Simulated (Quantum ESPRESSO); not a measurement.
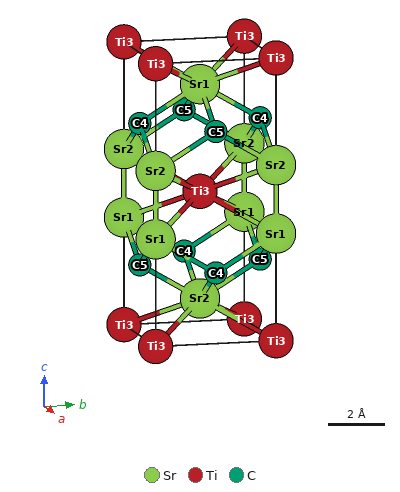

**Figure 1.** The structure as given in the input (ball-and-stick view of the cell 2 times as large as that of the calculation, set on its symmetry axes, seen slightly off an axis; atoms are numbered from 1 in the order of the input). An atom can appear more than once, as a periodic image.

# Sr$_{2}$TiC$_{2}$: single-point calculation (part 1 of 2)

The run: single-point calculation of Sr$_{2}$TiC$_{2}$ (5 atoms in the cell). Method and program: Kohn-Sham DFT of a periodic cell, PBE with D3M, GBRV 1.5 LDA, no spin polarisation (Quantum ESPRESSO 7.5).

The structure was made by swapping elements on the sites of another compound; it need not be a known phase. The volume is scaled by 1.06.

The program's output:
```
This program is part of the open-source Quantum ESPRESSO suite
     for quantum simulation of materials; please cite
         "P. Giannozzi et al., J. Phys.:Condens. Matter 21 395502 (2009);
         "P. Giannozzi et al., J. Phys.:Condens. Matter 29 465901 (2017);
         "P. Giannozzi et al., J. Chem. Phys. 152 154105 (2020);
          URL
     in publications or presentations arising from this work. More details at

     IMPORTANT: XC functional enforced from input :
     Exchange-correlation= PBE
                           (   1   4   3   4   0   0   0)
     Any further DFT definition will be discarded
     Please, verify this is what you really want

     Message from routine setup:
     using ibrav=0 with symmetry is DISCOURAGED, use correct ibrav instead

     G-vector sticks info
     --------------------
     sticks:   dense  smooth     PW     G-vecs:    dense   smooth      PW
     Sum        3359    1681    571                80955    28725    5641

     Using Slab Decomposition

     bravais-lattice index     =            0
     lattice parameter (alat)  =      11.4704  a.u.
     unit-cell volume          =     702.0637 (a.u.)^3
     number of atoms/cell      =            5
     number of atomic types    =            3
     number of electrons       =        40.00
     number of Kohn-Sham states=           28
     kinetic-energy cutoff     =      45.0000  Ry
     charge density cutoff     =     360.0000  Ry
     scf convergence threshold =      1.0E-09
     mixing beta               =       0.5000
     number of iterations used =            8  plain     mixing
     Exchange-correlation= PBE
                           (   1   4   3   4   0   0   0)

     celldm(1)=  11.470410  celldm(2)=   0.000000  celldm(3)=   0.000000
     celldm(4)=   0.000000  celldm(5)=   0.000000  celldm(6)=   0.000000

     crystal axes: (cart. coord. in units of alat)
               a(1) = (  -0.369291   0.369291   0.852788 )
               a(2) = (   0.369291  -0.369291   0.852788 )
               a(3) = (   0.369291   0.369291  -0.852788 )

     reciprocal axes: (cart. coord. in units 2 pi/alat)
               b(1) = ( -0.000000  1.353944  0.586312 )
               b(2) = (  1.353944 -0.000000  0.586312 )
               b(3) = (  1.353944  1.353944  0.000000 )

     PseudoPot. # 1 for Sr read from file:
     sr_lda_v1.uspp.F.UPF
     Pseudo is Ultrasoft + core correction, Zval = 10.0
     Generated by new atomic code, or converted to UPF format
     Using radial grid of  883 points,  6 beta functions with:
                l(1) =   0
                l(2) =   0
                l(3) =   1
                l(4) =   1
                l(5) =   2
                l(6) =   2
     Q(r) pseudized with  6 coefficients,  rinner =    1.400   1.400   1.400
                                                       1.400   1.400

     PseudoPot. # 2 for Ti read from file:
     ti_lda_v1.4.uspp.F.UPF
     Pseudo is Ultrasoft + core correction, Zval = 12.0
     Generated by new atomic code, or converted to UPF format
     Using radial grid of  851 points,  6 beta functions with:
                l(1) =   0
                l(2) =   0
                l(3) =   1
                l(4) =   1
                l(5) =   2
                l(6) =   2
     Q(r) pseudized with  6 coefficients,  rinner =    1.000   1.000   1.000
                                                       1.000   1.000

     PseudoPot. # 3 for C  read from file:
     c_lda_v1.2.uspp.F.UPF
     Pseudo is Ultrasoft + core correction, Zval =  4.0
     Generated by new atomic code, or converted to UPF format
     Using radial grid of  721 points,  4 beta functions with:
                l(1) =   0
                l(2) =   0
                l(3) =   1
                l(4) =   1
     Q(r) pseudized with  8 coefficients,  rinner =    1.100   1.100   1.100

     atomic species   valence    mass     pseudopotential
     Sr               10.00    87.62000     Sr( 1.00)
     Ti               12.00    47.86700     Ti( 1.00)
     C                 4.00    12.01100     C ( 1.00)

     16 Sym. Ops., with inversion, found

   Cartesian axes

     site n.     atom                  positions (alat units)
         1        Sr     tau(   1) = (  -0.0000000  -0.0000000   0.6464134  )
         2        Sr     tau(   2) = (  -0.0000000  -0.0000000   1.0591629  )
         3        Ti     tau(   3) = (   0.0000000   0.0000000   0.0000000  )
         4        C      tau(   4) = (   0.0000000   0.3692915   0.4263941  )
         5        C      tau(   5) = (   0.3692915   0.0000000   0.4263941  )

     --------------------------------------------
     DFT-D3 Dispersion Correction (3-body terms):
     --------------------------------------------
       Reference C6 values for interpolation:

         atom   Coordination number   C6
         C          0.000            98.23
         C          0.987            86.49
         C          1.998            58.72
         C          2.999            51.56
         C          3.984            36.41
         Ti         0.000          2723.84
         Ti         1.830           604.00
         Ti         3.868           643.18
         Sr         0.000          6762.73
         Sr         0.980          4625.32
         Sr         1.914           983.49

       Values used:

         atom   Coordination number  R0_AB[au]  C6      C8
         Sr        14.586            4.230    983.49 221986.18
         Sr        14.586            4.230    983.49 221986.18
         Ti         8.280            3.557    643.18  76289.64
         C          4.098            2.750     36.52   1056.34
         C          4.098            2.750     36.52   1056.34

         Molecular C6 ( Ry / a.u.^6 ) =      9872.80

     number of k points=    30  Marzari-Vanderbilt smearing, width (Ry)=  0.0073
                       cart. coord. in units 2pi/alat
        k(    1) = (   0.0000000   0.0000000   0.0000000), wk =   0.0092593
        k(    2) = (   0.2256574   0.2256574   0.0000000), wk =   0.0370370
        k(    3) = (   0.4513147   0.4513147   0.0000000), wk =   0.0370370
        k(    4) = (  -0.6769721  -0.6769721   0.0000000), wk =   0.0185185
        k(    5) = (   0.2256574  -0.0000000   0.0977187), wk =   0.0740741
        k(    6) = (   0.4513147   0.2256574   0.0977187), wk =   0.1481481
        k(    7) = (   0.6769721   0.4513147   0.0977187), wk =   0.1481481
        k(    8) = (   0.4513147  -0.0000000   0.1954374), wk =   0.0740741
        k(    9) = (   0.6769721   0.2256574   0.1954374), wk =   0.1481481
        k(   10) = (   0.9026294   0.4513147   0.1954374), wk =   0.0740741
        k(   11) = (   0.2256574  -0.2256574   0.1954374), wk =   0.0740741
        k(   12) = (  -0.6769721   0.0000000  -0.2931560), wk =   0.0370370
        k(   13) = (  -0.4513147   0.2256574  -0.2931560), wk =   0.1481481
        k(   14) = (   0.4513147   0.4513147   0.1954374), wk =   0.0740741
        k(   15) = (   0.6769721   0.6769721   0.1954374), wk =   0.0370370
        k(   16) = (   0.0000000   0.0000000   0.1954374), wk =   0.0185185
        k(   17) = (   0.6769721   0.4513147   0.2931560), wk =   0.0740741
        k(   18) = (  -0.0000000  -0.2256574   0.2931560), wk =   0.0740741
        k(   19) = (  -1.3539441  -0.4513147  -0.1954374), wk =   0.0740741
        k(   20) = (  -1.1282868  -0.2256574  -0.1954374), wk =   0.0740741
        k(   21) = (  -0.0000000   0.6769721  -0.0977187), wk =   0.0740741
        k(   22) = (  -1.1282868  -0.4513147  -0.0977187), wk =   0.1481481
        k(   23) = (   0.0000000   0.4513147   0.0000000), wk =   0.0370370
        k(   24) = (   0.2256574   0.6769721   0.0000000), wk =   0.0740741
        k(   25) = (  -0.9026294  -0.4513147   0.0000000), wk =   0.0370370
        k(   26) = (  -0.0000000  -0.0000000   0.3908747), wk =   0.0185185
        k(   27) = (  -1.3539441  -0.2256574  -0.0977187), wk =   0.0740741
        k(   28) = (  -0.0000000   0.9026294  -0.0000000), wk =   0.0370370
        k(   29) = (  -1.1282868  -0.2256574  -0.0000000), wk =   0.0370370
        k(   30) = (  -1.3539441  -1.3539441  -0.5863121), wk =   0.0092593

     Dense  grid:    80955 G-vectors     FFT dimensions: (  72,  72,  72)

     Smooth grid:    28725 G-vectors     FFT dimensions: (  50,  50,  50)

     Check: negative core charge=   -0.000005

     Initial potential from superposition of free atoms

     starting charge      38.9458, renormalised to      40.0000

     negative rho (up, down):  1.302E-01 0.000E+00
     Starting wfcs are   44 randomized atomic wfcs

     Self-consistent Calculation

     iteration #  1     ecut=    45.00 Ry     beta= 0.50
     Davidson diagonalization with overlap
     ethr =  1.00E-02,  avg # of iterations =  3.2

     negative rho (up, down):  1.276E-01 0.000E+00

     total energy              =    -281.94339188 Ry
     estimated scf accuracy    <       1.84132286 Ry

     iteration #  2     ecut=    45.00 Ry     beta= 0.50
     Davidson diagonalization with overlap
     ethr =  4.60E-03,  avg # of iterations =  5.8

     negative rho (up, down):  1.279E-01 0.000E+00

     total energy              =    -282.74640559 Ry
     estimated scf accuracy    <       9.06794303 Ry

     iteration #  3     ecut=    45.00 Ry     beta= 0.50
     Davidson diagonalization with overlap
     ethr =  4.60E-03,  avg # of iterations =  2.4

     negative rho (up, down):  1.282E-01 0.000E+00

     total energy              =    -282.90299345 Ry
     estimated scf accuracy    <       1.92519917 Ry

     iteration #  4     ecut=    45.00 Ry     beta= 0.50
     Davidson diagonalization with overlap
     ethr =  4.60E-03,  avg # of iterations =  3.6

     negative rho (up, down):  1.286E-01 0.000E+00

     total energy              =    -282.86964455 Ry
     estimated scf accuracy    <       0.73797739 Ry

     iteration #  5     ecut=    45.00 Ry     beta= 0.50
     Davidson diagonalization with overlap
     ethr =  1.84E-03,  avg # of iterations =  4.4

     negative rho (up, down):  1.288E-01 0.000E+00

     total energy              =    -282.54747698 Ry
     estimated scf accuracy    <       3.98230676 Ry

     iteration #  6     ecut=    45.00 Ry     beta= 0.50
     Davidson diagonalization with overlap
     ethr =  1.84E-03,  avg # of iterations =  2.1

     negative rho (up, down):  1.293E-01 0.000E+00

     total energy              =    -283.01196417 Ry
     estimated scf accuracy    <       1.47351366 Ry

     iteration #  7     ecut=    45.00 Ry     beta= 0.50
     Davidson diagonalization with overlap
     ethr =  1.84E-03,  avg # of iterations =  1.2

     negative rho (up, down):  1.295E-01 0.000E+00

     total energy              =    -283.02878016 Ry
     estimated scf accuracy    <       0.29242939 Ry

     iteration #  8     ecut=    45.00 Ry     beta= 0.50
     Davidson diagonalization with overlap
     ethr =  7.31E-04,  avg # of iterations =  1.0

     negative rho (up, down):  1.296E-01 0.000E+00

     total energy              =    -283.02078542 Ry
     estimated scf accuracy    <       0.15029975 Ry

     iteration #  9     ecut=    45.00 Ry     beta= 0.50
     Davidson diagonalization with overlap
     ethr =  3.76E-04,  avg # of iterations =  1.3

     negative rho (up, down):  1.295E-01 0.000E+00

     total energy              =    -283.02306669 Ry
     estimated scf accuracy    <       0.02862432 Ry

     iteration # 10     ecut=    45.00 Ry     beta= 0.50
     Davidson diagonalization with overlap
     ethr =  7.16E-05,  avg # of iterations =  1.5

     negative rho (up, down):  1.297E-01 0.000E+00

     total energy              =    -283.02089226 Ry
     estimated scf accuracy    <       0.02193346 Ry

     iteration # 11     ecut=    45.00 Ry     beta= 0.50
     Davidson diagonalization with overlap
     ethr =  5.48E-05,  avg # of iterations =  1.9

     negative rho (up, down):  1.297E-01 0.000E+00

     total energy              =    -283.02210763 Ry
     estimated scf accuracy    <       0.00019269 Ry

     iteration # 12     ecut=    45.00 Ry     beta= 0.50
     Davidson diagonalization with overlap
     ethr =  4.82E-07,  avg # of iterations =  4.5

     negative rho (up, down):  1.297E-01 0.000E+00

     total energy              =    -283.02209194 Ry
     estimated scf accuracy    <       0.00130214 Ry

     iteration # 13     ecut=    45.00 Ry     beta= 0.50
     Davidson diagonalization with overlap
     ethr =  4.82E-07,  avg # of iterations =  3.7

     negative rho (up, down):  1.297E-01 0.000E+00

     total energy              =    -283.02217037 Ry
     estimated scf accuracy    <       0.00002670 Ry

     iteration # 14     ecut=    45.00 Ry     beta= 0.50
     Davidson diagonalization with overlap
     ethr =  6.67E-08,  avg # of iterations =  2.1

     negative rho (up, down):  1.297E-01 0.000E+00

     total energy              =    -283.02216846 Ry
     estimated scf accuracy    <       0.00004582 Ry

     iteration # 15     ecut=    45.00 Ry     beta= 0.50
     Davidson diagonalization with overlap
     ethr =  6.67E-08,  avg # of iterations =  1.9

     negative rho (up, down):  1.298E-01 0.000E+00

     total energy              =    -283.02217084 Ry
     estimated scf accuracy    <       0.00000041 Ry

     iteration # 16     ecut=    45.00 Ry     beta= 0.50
     Davidson diagonalization with overlap
     ethr =  1.01E-09,  avg # of iterations =  4.6

     negative rho (up, down):  1.298E-01 0.000E+00

     total energy              =    -283.02217097 Ry
     estimated scf accuracy    <       0.00000046 Ry

     iteration # 17     ecut=    45.00 Ry     beta= 0.50
     Davidson diagonalization with overlap
     ethr =  1.01E-09,  avg # of iterations =  1.3

     negative rho (up, down):  1.298E-01 0.000E+00

     total energy              =    -283.02217098 Ry
     estimated scf accuracy    <       0.00000010 Ry

     iteration # 18     ecut=    45.00 Ry     beta= 0.50
     Davidson diagonalization with overlap
     ethr =  2.44E-10,  avg # of iterations =  1.7

     negative rho (up, down):  1.298E-01 0.000E+00

     total energy              =    -283.02217098 Ry
     estimated scf accuracy    <          1.1E-09 Ry

     iteration # 19     ecut=    45.00 Ry     beta= 0.50
     Davidson diagonalization with overlap
     ethr =  2.81E-12,  avg # of iterations =  4.4

     negative rho (up, down):  1.298E-01 0.000E+00

     End of self-consistent calculation

          k = 0.0000 0.0000 0.0000 (  3557 PWs)   bands (ev):

   -49.0160 -26.4432 -25.6772 -25.5480 -25.4652 -25.4652 -10.0533  -8.2925
    -8.2925  -7.7931  -7.7931  -6.7333  -0.7731   0.5288   6.3208   6.3265
     6.8687   6.8687   6.8870   8.2481   8.8005   8.8005   9.1201   9.1339
     9.1339   9.4416  12.1783  12.1783

          k = 0.2257 0.2257 0.0000 (  3579 PWs)   bands (ev):
```

Time and hardware: the Quantum ESPRESSO run behind this (5 atoms in its input) took 2 min (wall time) on one thread of AMD EPYC 7R43 (Zen 3). The command was `OMP_NUM_THREADS=1 pw.x -in pw.in > pw.out`. The host was shared, so the time is rough.
